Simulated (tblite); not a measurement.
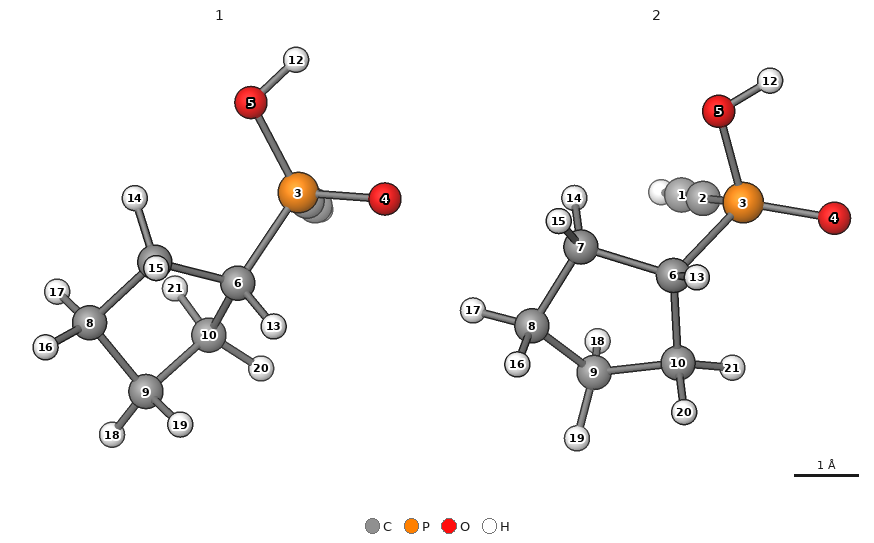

Two geometries of C7H11O2P, drawn at one scale. One is the start of a relaxation, the other its converged end. Style: ball-and-stick. Shown from a free direction.

Level of theory: GFN2-xTB geometry optimisation, gas phase (tblite 0.8.0). 

> Which geometry has the lower energy?

Structure 2 is the relaxed one. The largest move after the best rigid fit is that of an H atom, 2.43 Å. By element the largest moves are H 2.43 Å, C 1.14 Å, O 0.64 Å, P 0.20 Å. Near-neighbour distances that change, for instance: O–P 1.674 → 1.613 Å, C–C 1.493 → 1.535 Å, O–P 1.499 → 1.466 Å, H–O 0.990 → 0.959 Å. Bond angles that change, for instance: O–P–C 107.6° → 117.5°, C–P–O 111.7° → 103.2°, P–C–H 113.8° → 105.8°. Groups turn about C–C by about 100°, C–C by about 95°, C–C by about 65°. The energy falls by 93.5 kJ/mol in 228 geometry steps.
